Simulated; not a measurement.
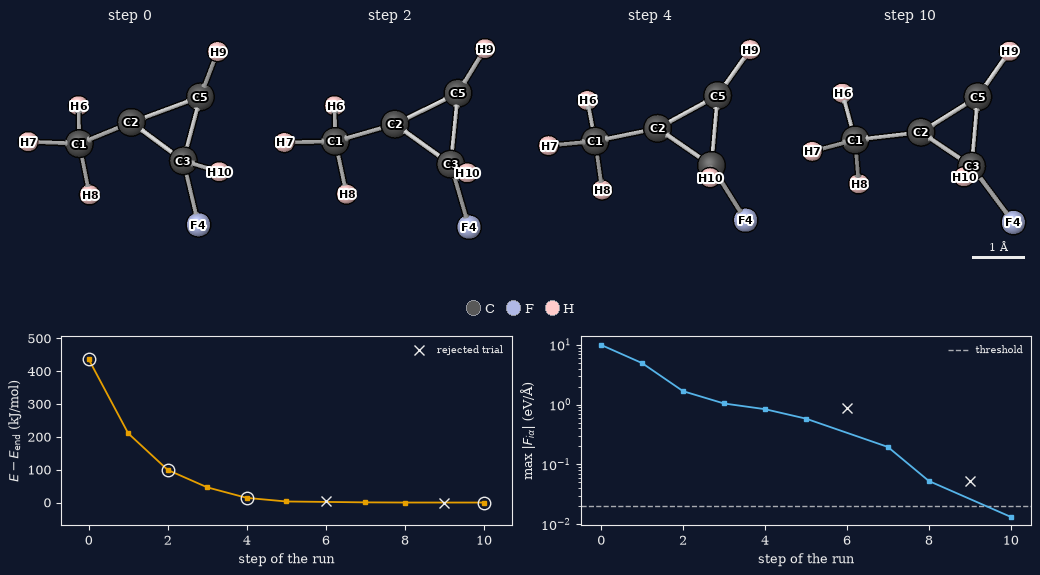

Frames of a relaxation of C4H5F, marked on the history of the run. Style: ball-and-stick. Shown at a tilt.

The run was meant to prepare an end point of a later path (hydrogen shift) calculation, from a guessed geometry; whether the relaxed structure still is that end point isn't judged here.

Computed with an electronic-structure code, RKS r2SCAN-D4/6-31G.

Input
```yaml
crystal:
  periodic: [false, false, false]
  atoms:
    - { symbol: C, position_ang: [-1.1955, -0.4819, -0.1264] }
    - { symbol: C, position_ang: [0.0721, -0.3384, 0.5161] }
    - { symbol: C, position_ang: [1.239, -0.5007, -0.0625] }
    - { symbol: F, position_ang: [1.4339, -0.7484, -1.3686] }
    - { symbol: C, position_ang: [0.984, 0.7716, 0.5318] }
    - { symbol: H, position_ang: [-1.8053, 0.5111, -0.0205] }
    - { symbol: H, position_ang: [-1.7989, -1.2395, 0.3257] }
    - { symbol: H, position_ang: [-1.1237, -0.6322, -1.2157] }
    - { symbol: H, position_ang: [1.4712, 1.0091, 1.5308] }
    - { symbol: H, position_ang: [2.28172, -0.789, 0.07062] }
basis:
  gaussian: { orbitals: "6-31G" }
hamiltonian:
  xc: r2scan
  dispersion: d4
relax:
  f_tol: 0.02
  max_steps: 50
```

Launched with:
```bash
dft run input.yaml --threads 1 --pin off --max-ram 2048MiB --backend cpu --events-out ev --progress --plain --runs-dir out
```

Describe the path.

Answer. The largest move after the best rigid fit is that of H10, 0.81 Å. By element the largest moves are H 0.81 Å, F 0.68 Å, C 0.40 Å. Some distances before and after: C2–C3 1.313 → 1.484 Å, C2–C5 1.437 → 1.325 Å, C3–F4 1.344 → 1.451 Å, C1–H6 1.170 → 1.095 Å. Bond angles that change, for instance: C2–C5–H9 116.3° → 149.4°, C3–C5–H9 118.4° → 146.8°, F4–C3–H10 86.1° → 107.1°. The energy falls by 436.6 kJ/mol in 8 accepted moves (10 points after the start). Largest force component: 9.9 eV/Å at the start, 0.013 eV/Å at the end. The line search rejected the trial steps at points 6, 9 of the run, counted from 0. Cost: 30 s on 1 thread of Intel(R) Xeon(R) Platinum 8488C (Sapphire Rapids), on a shared host, peak memory 0.16 GiB. From step 0 to 2: H10 moves most (0.38 Å), energy −337.3 kJ/mol. From step 2 to 4: F and H atoms move most (0.36 Å), energy −85.1 kJ/mol. From step 4 to 10: F4 moves most (0.28 Å), energy −14.2 kJ/mol.

```tsv
step	E − E(0), kJ/mol	largest force component, eV/Å	note
0	0.00	9.9280	
1	-225.79	4.9383	
2	-337.29	1.6765	
3	-390.28	1.0444	
4	-422.42	0.8393	
5	-433.34	0.5832	
6	-430.62	0.8807	rejected
7	-436.01	0.1962	
8	-436.54	0.0530	
9	-436.53	0.0532	rejected
10	-436.58	0.0133
```
